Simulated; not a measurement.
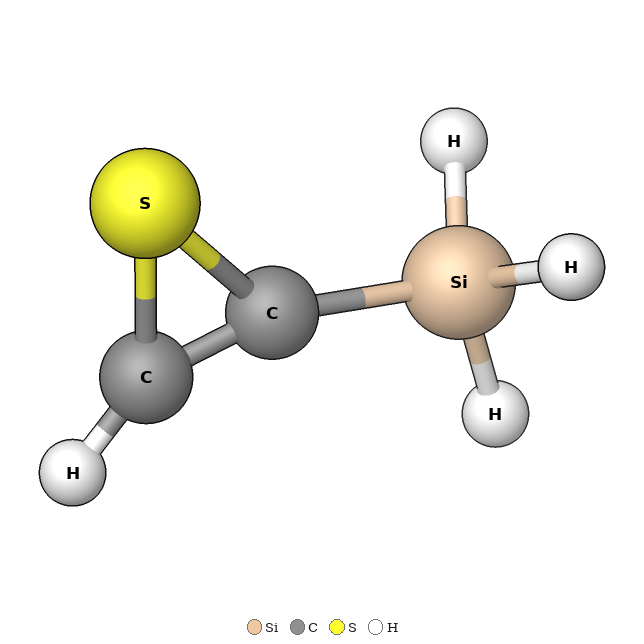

Computed geometry: PBE0-D4/def2-TZVP optimisation. No frequency run is at hand to confirm it as a minimum. Method: RKS PBE0-D4/def2-TZVPP.

Predict the main results.

The species is C2H4SSi.
- HOMO energy (Kohn–Sham orbital): −5.66 eV
- LUMO energy (Kohn–Sham orbital): −1.12 eV
- HOMO–LUMO gap: 4.54 eV
- dispersion correction: −15.4 kJ/mol

The PBE0-D4/def2-TZVPP run behind this (8 atoms in its input) took 2.7 s (wall time) on 2 threads of Arm Neoverse V2. The host was shared with other jobs. The program was a development build.
